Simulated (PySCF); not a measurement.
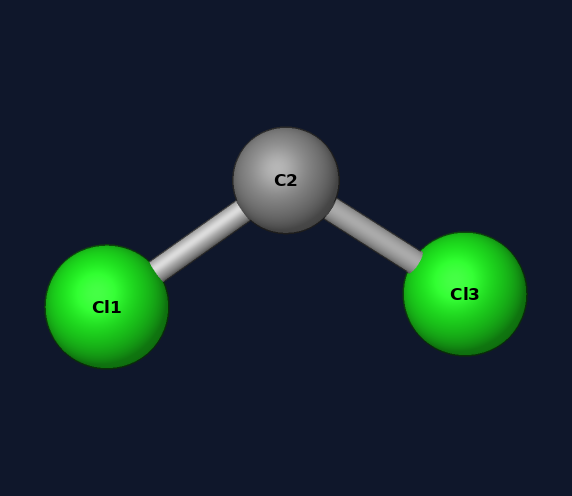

The questions are on IAO charges. The geometry was computed by an optimisation with PBE0-D3(BJ)/def2-TZVP. No frequency run is at hand to confirm it as a minimum. Method: PBE0/pcSseg-2, gas phase (PySCF 2.14.0).

Give the IAO charges atom by atom.

```
atom  value (e)
 Cl1       0.11
  C2      −0.22
 Cl3       0.11
```

Timing: the PBE0/pcSseg-2 NMR shielding run behind this (3 atoms in its input) needed 7.7 s of wall time on one thread of Intel Xeon Platinum 8488C, with a peak memory of 0.42 GiB. The host was shared, so the time is rough.
